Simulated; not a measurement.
Geometry relaxation, with input and output: MnClO₃

MnClO₃, computed with B3LYP/6-31G*, RKS.

The geometry comes from this level: PBE0-D4/def2-TZVP. Figures and captions count atoms from 1; the log counts them from 0 in places.

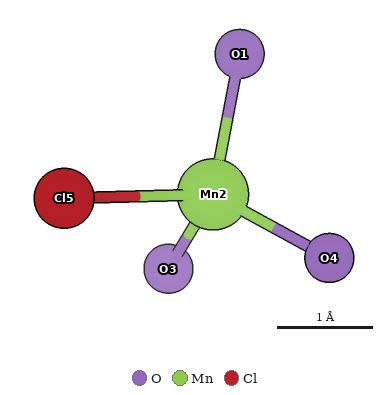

Figure 1. The input geometry (ball-and-stick view, seen at a tilt; atoms are numbered from 1 in the order of the input). Sticks mark near contacts.

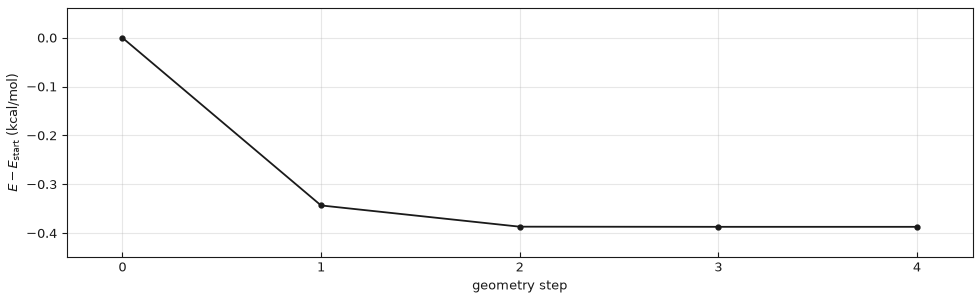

Figure 2. Progress of the relaxation, step by step (the first geometry is step 0 here and step 1 in the log).

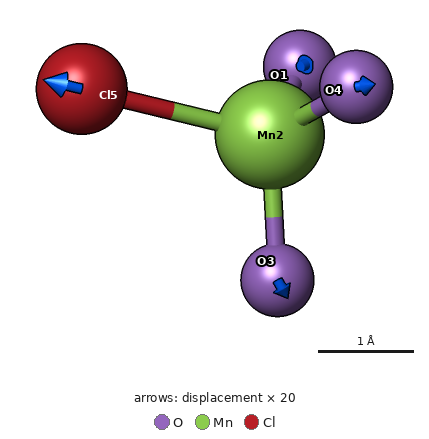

Figure 3. The starting structure with the displacements as blue arrows, magnified 20 times (ball-and-stick view, seen at a tilt). The two geometries are laid on each other by the best rigid fit. Over 4 geometry steps the energy falls by 0.39 kcal/mol. Largest force component: 0.67 eV/Å at the start, under 0.0001 eV/Å at the end. Cl5 moves most after the best rigid fit: 0.022 Å. Largest moves by element: Cl 0.022 Å, O 0.012 Å, Mn 0.003 Å. Distances before and after: Mn2–Cl5 2.101 → 2.120 Å, Mn2–O3 1.542 → 1.554 Å. (Atoms are counted from 1 in the order of the input.)

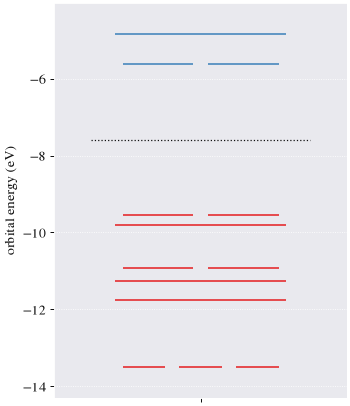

Figure 4. Orbital energies near the frontier; the dotted line parts filled from empty levels, and levels within 0.02 eV of each other stand side by side. Highest filled −9.56 eV, lowest empty −5.62 eV, 3.94 eV apart.

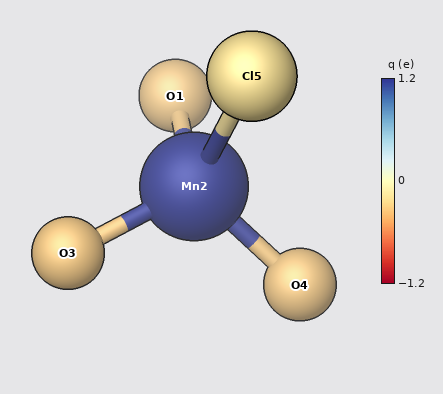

Figure 5. Mulliken charges, as the colour of each atom (ball-and-stick view, seen at an oblique angle; atoms are numbered from 1 in the order of the input). By element: O −0.33, Mn +1.17 and Cl −0.19 e.

These pictures come from the run below.

Input file
```yaml
basis:
  gaussian: {orbitals: "6-31G*"}
crystal:
  periodic: [false, false, false]
  atoms:
    - symbol: O
      position_ang: [-0.552170, -0.393040, 1.439090]
    - symbol: Mn
      position_ang: [-0.001390, -0.140740, 0.020900]
    - symbol: O
      position_ang: [1.449920, -0.643810, -0.116550]
    - symbol: O
      position_ang: [-0.915550, -0.759800, -1.055840]
    - symbol: Cl
      position_ang: [0.019200, 1.937370, -0.287600]
output: {orbitals: {seedname: orbitals}}
hamiltonian: {xc: {name: B3LYP}}
relax: {f_tol: 0.002}
```

Launch command:
```bash
dft run run.yaml --threads 1 --pin off --max-ram 3480MiB --events-out events.jsonl --progress --plain --runs-dir runs
```

Output
```
The last accepted step is kept in runs//last_step.txt (removed where the run ends without a failure and the disk answers)
Functional definition: B3LYP
  name "B3LYP"
  parameter a0 = 0.2
  parameter ax = 0.72
  parameter ac = 0.81
  exchange = (1 - a0 - ax)*slater_x + ax*b88_x + a0*exact_x
  correlation = (1 - ac)*vwn_rpa_c + ac*lyp_c
977 factors; integrals over basis functions are off by at most 3.4e-4 eV
mean field evaluation 1: about -49935.3089 eV, gradient 1.8e2 eV
mean field evaluation 2: about -49420.0788 eV, gradient 5.4e2 eV
mean field evaluation 4: about -49944.4690 eV, gradient 1.8e2 eV
mean field evaluation 8: about -49970.4532 eV, gradient 8.9e1 eV
mean field -49980.16504082 eV, -1836.7371874776 hartree, gradient 2.0e-5 eV, S^2 0.000000; 0 other end points of the search recorded, 0 dependent functions left out
the calculation of the forces begins
reference -49980.16532638 eV, -1836.7371979715 hartree; 33, 33 occupied and 67, 67 virtual orbitals, 977 factors
relax step   1: F+E_penalty+E_count = -49980.16504082 eV  Δ(F+E_penalty+E_count) = +0.000e0 eV  max|allowed force component| = 6.728e-1 eV/Å  Δτ_max = 0.0000 Å  (54 SCF iters, accepted)
these checks for a lower state are left out or cut short: starts, cluster_reference, orbital_swaps, neighbouring_geometries, increment
977 factors; integrals over basis functions are off by at most 3.5e-4 eV
mean field evaluation 16: about -49980.1628 eV, gradient 5.3e-3 eV
mean field -49980.17992684 eV, -1836.7377345285 hartree, gradient 8.2e-5 eV, S^2 0.000000; 0 other end points of the search recorded, 0 dependent functions left out
the calculation of the forces begins
reference -49980.18021288 eV, -1836.7377450403 hartree; 33, 33 occupied and 67, 67 virtual orbitals, 977 factors
relax step   2: F+E_penalty+E_count = -49980.17992684 eV  Δ(F+E_penalty+E_count) = -1.489e-2 eV  max|allowed force component| = 2.573e-1 eV/Å  Δτ_max = 0.0196 Å  (33 SCF iters, accepted)
these checks for a lower state are left out or cut short: starts, cluster_reference, orbital_swaps, neighbouring_geometries, increment
977 factors; integrals over basis functions are off by at most 3.5e-4 eV
mean field -49980.18181435 eV, -1836.7378038934 hartree, gradient 1.3e-5 eV, S^2 0.000000; 0 other end points of the search recorded, 0 dependent functions left out
the calculation of the forces begins
reference -49980.18210060 eV, -1836.7378144128 hartree; 33, 33 occupied and 67, 67 virtual orbitals, 977 factors
relax step   3: F+E_penalty+E_count = -49980.18181435 eV  Δ(F+E_penalty+E_count) = -1.888e-3 eV  max|allowed force component| = 3.108e-2 eV/Å  Δτ_max = 0.0037 Å  (32 SCF iters, accepted)
these checks for a lower state are left out or cut short: starts, cluster_reference, orbital_swaps, neighbouring_geometries, increment
977 factors; integrals over basis functions are off by at most 3.4e-4 eV
mean field -49980.18182690 eV, -1836.7378043546 hartree, gradient 4.5e-5 eV, S^2 0.000000; 0 other end points of the search recorded, 0 dependent functions left out
the calculation of the forces begins
reference -49980.18211315 eV, -1836.7378148742 hartree; 33, 33 occupied and 67, 67 virtual orbitals, 977 factors
relax step   4: F+E_penalty+E_count = -49980.18182690 eV  Δ(F+E_penalty+E_count) = -1.255e-5 eV  max|allowed force component| = 4.268e-3 eV/Å  Δτ_max = 0.0004 Å  (25 SCF iters, accepted)
these checks for a lower state are left out or cut short: starts, cluster_reference, orbital_swaps, neighbouring_geometries, increment
977 factors; integrals over basis functions are off by at most 3.4e-4 eV
mean field evaluation 32: about -49980.1818 eV, gradient 7.3e-6 eV
mean field -49980.18182725 eV, -1836.7378043674 hartree, gradient 1.1e-5 eV, S^2 0.000000; 0 other end points of the search recorded, 0 dependent functions left out
the calculation of the forces begins
reference -49980.18211350 eV, -1836.7378148870 hartree; 33, 33 occupied and 67, 67 virtual orbitals, 977 factors
relax step   5: F+E_penalty+E_count = -49980.18182725 eV  Δ(F+E_penalty+E_count) = -3.484e-7 eV  max|allowed force component| = 1.000e-4 eV/Å  Δτ_max = 0.0001 Å  (25 SCF iters, accepted)
977 factors; integrals over basis functions are off by at most 3.4e-4 eV
mean field -49980.18182725 eV, -1836.7378043674 hartree, gradient 1.1e-5 eV, S^2 0.000000; 1 other end points of the search recorded, 0 dependent functions left out
the calculation of the forces begins
reference -49980.18211350 eV, -1836.7378148870 hartree; 33, 33 occupied and 67, 67 virtual orbitals, 977 factors
Total energy: -49980.18211350 eV, -1836.7378148870 hartree
Atom 0 at    -0.555409    -0.400104     1.448126 Å, force     0.000039    -0.000053    -0.000083 eV/Å
Atom 1 at    -0.001368    -0.137908     0.020480 Å, force     0.000002     0.000071    -0.000011 eV/Å
Atom 2 at     1.458258    -0.652313    -0.116512 Å, force    -0.000100    -0.000036     0.000022 eV/Å
Atom 3 at    -0.920893    -0.768977    -1.061237 Å, force     0.000059    -0.000029     0.000079 eV/Å
Atom 4 at     0.019422     1.959282    -0.290857 Å, force     0.000000     0.000047    -0.000007 eV/Å
Dipole moment:     0.000136     0.013973    -0.002069 e Å
```

Trajectory as extended XYZ (Å, eV, eV/Å), 5 frames, from step=1 to step=5
```
5
Properties=species:S:1:pos:R:3:forces:R:3 step=1 energy=-49980.16504
O    -0.5522   -0.3930    1.4391   -0.2560  -0.1725   0.6661
Mn   -0.0014   -0.1407    0.0209    0.0038   0.4226  -0.0629
O     1.4499   -0.6438   -0.1166    0.6728  -0.2888  -0.0555
O    -0.9155   -0.7598   -1.0558   -0.4245  -0.3425  -0.4911
Cl    0.0192    1.9374   -0.2876    0.0038   0.3812  -0.0566
5
Properties=species:S:1:pos:R:3:forces:R:3 step=2 energy=-49980.17993
O    -0.5541   -0.3990    1.4446   -0.0962  -0.0585   0.2496
Mn   -0.0014   -0.1401    0.0208    0.0024   0.2573  -0.0382
O     1.4548   -0.6506   -0.1163    0.2531  -0.1022  -0.0218
O    -0.9187   -0.7670   -1.0587   -0.1596  -0.1224  -0.1856
Cl    0.0194    1.9567   -0.2905    0.0003   0.0258  -0.0038
5
Properties=species:S:1:pos:R:3:forces:R:3 step=3 energy=-49980.18181
O    -0.5554   -0.4001    1.4480   -0.0055  -0.0043   0.0144
Mn   -0.0014   -0.1383    0.0205    0.0003   0.0311  -0.0046
O     1.4581   -0.6523   -0.1165    0.0145  -0.0069  -0.0011
O    -0.9208   -0.7689   -1.0611   -0.0091  -0.0080  -0.0105
Cl    0.0194    1.9597   -0.2909   -0.0001  -0.0119   0.0018
5
Properties=species:S:1:pos:R:3:forces:R:3 step=4 energy=-49980.18183
O    -0.5554   -0.4001    1.4482    0.0001  -0.0008  -0.0002
Mn   -0.0014   -0.1380    0.0205    0.0000   0.0043  -0.0006
O     1.4583   -0.6523   -0.1165   -0.0004  -0.0007   0.0002
O    -0.9209   -0.7690   -1.0613    0.0002  -0.0007   0.0004
Cl    0.0194    1.9593   -0.2909    0.0000  -0.0021   0.0003
5
Properties=species:S:1:pos:R:3:forces:R:3 step=5 energy=-49980.18183
O    -0.5554   -0.4001    1.4481    0.0000  -0.0001  -0.0001
Mn   -0.0014   -0.1379    0.0205    0.0000   0.0001   0.0000
O     1.4583   -0.6523   -0.1165   -0.0001   0.0000   0.0000
O    -0.9209   -0.7690   -1.0612    0.0001   0.0000   0.0001
Cl    0.0194    1.9593   -0.2909    0.0000   0.0000   0.0000
```

Results in brief

- outcome: converged
- total energy: −1836.737815 hartree
- basis functions: 100
- largest force: 0.000 eV/Å
- SCF solution under orbital rotations: stable
- HOMO: −9.56 eV
- LUMO: −5.62 eV
- dipole moment: 0.07 D
- hardware: 1 thread of Arm Neoverse V1, 24 GiB of memory available, shared host
- wall time: 38 s
- peak memory: 0.22 GiB
